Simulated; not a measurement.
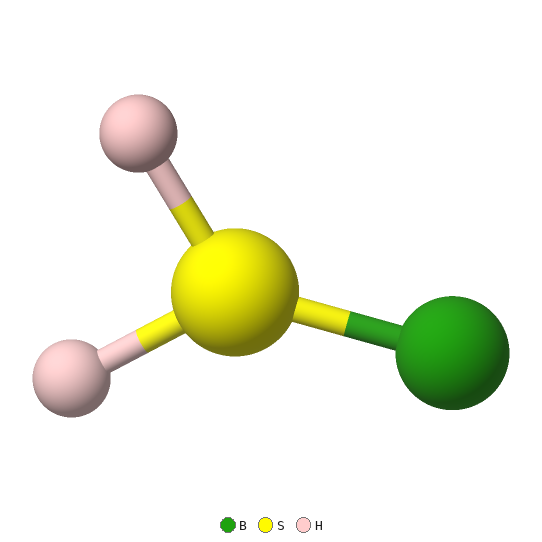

Charge −1, singlet. The geometry was computed by an optimisation with PBE0-D4/def2-TZVPD. No frequency run is at hand to confirm it as a minimum. Method: RHF-CCSD(T), frozen core/def2-TZVPPD.

> What is the T1 diagnostic?

0.027.

Time and hardware: the CCSD(T)/def2-TZVPPD run behind this (4 atoms in its input) took 6 s of wall time on 2 threads of Arm Neoverse V1. The host was shared, so the time is rough. The program was a development build.
